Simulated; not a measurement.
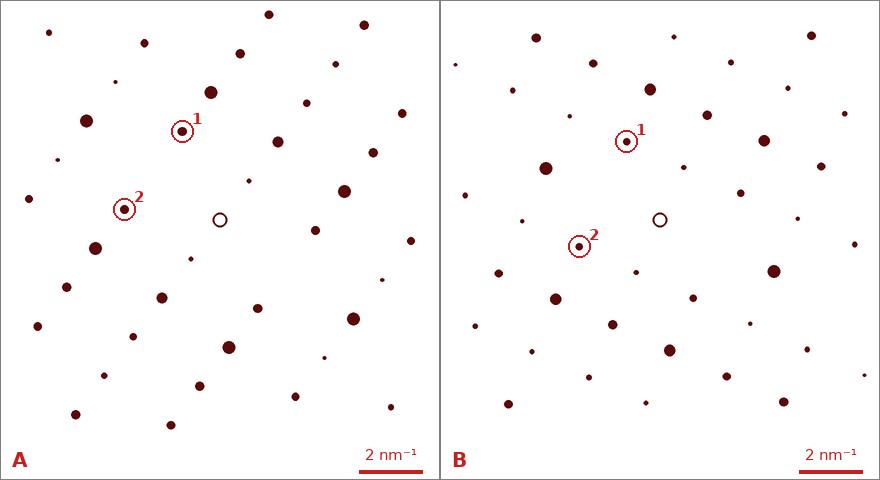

Kinematic electron diffraction patterns (300 kV, B = 0.5 Å², same scale) along [100] of the run's own cell, for the start and the end of one relaxation of Sb3O with the program, DFT PBE, scalar-relativistic, plane waves, PAW. k mesh 6×6×8. The start is a generated model structure, and the relaxation ends in the nearest stationary point of its symmetry, not necessarily the ground state. Spot 1 is 0 -1 -1 and spot 2 is 0 1 -1 in both.

Start structure:

```
Sb O
1.0
     6.28976    0.00000    0.00000
    -3.14488    5.44709    0.00000
     0.00000    0.00000    5.01401
Sb O
6 2
Cartesian
  3.1449 3.5537 1.2535
  -1.5052 4.5004 3.7605
  1.6397 0.9467 1.2535
  0.0000 1.8934 3.7605
  4.6501 0.9467 1.2535
  1.5052 4.5004 3.7605
  0.0000 3.6314 1.2535
  3.1449 1.8157 3.7605
```

Which pattern belongs to the start structure, and which to the relaxed one?

B is the start: its cell gives d(1) = 3.689 Å, d(2) = 3.689 Å and an angle of 85.3°. A is the relaxed structure, with d(1) = 3.262 Å (-11.6 %), d(2) = 3.262 Å (-11.6 %) and 60.6°.

Name reflections whose intensity changes strongly on relaxation.

0 3 1 goes from 1.3 to 28 % of the strongest spot; 0 3 0 goes from 3 to 11 % of the strongest spot; 0 1 1 goes from 9.8 to 25 % of the strongest spot.

What did the relaxation do to the structure and the energy?

The volume changed by +6.1 % to 22.78 Å³ an atom; with the mean shift removed, the atoms moved by up to 0.24 Å relative to the cell; the space group stayed P6_3/mmc (No. 194); the free energy fell by 270 meV an atom. Relaxed cell: a = 7.464 Å, b = 7.464 Å, c = 3.778 Å, α = 90.00°, β = 90.00°, γ = 120.00°.

Time and hardware: the PBE cell relaxation behind this (8 atoms in its input) took 3.1 min of wall time on one thread of Intel Xeon 6975P-C (Granite Rapids), with a peak memory of 0.65 GiB. The command was `dft run input.yaml --threads 1 --pin off --max-ram 2560MiB --backend cpu --events-out ev --progress --plain --runs-dir out`. The host was shared with other jobs. The program was a development build.
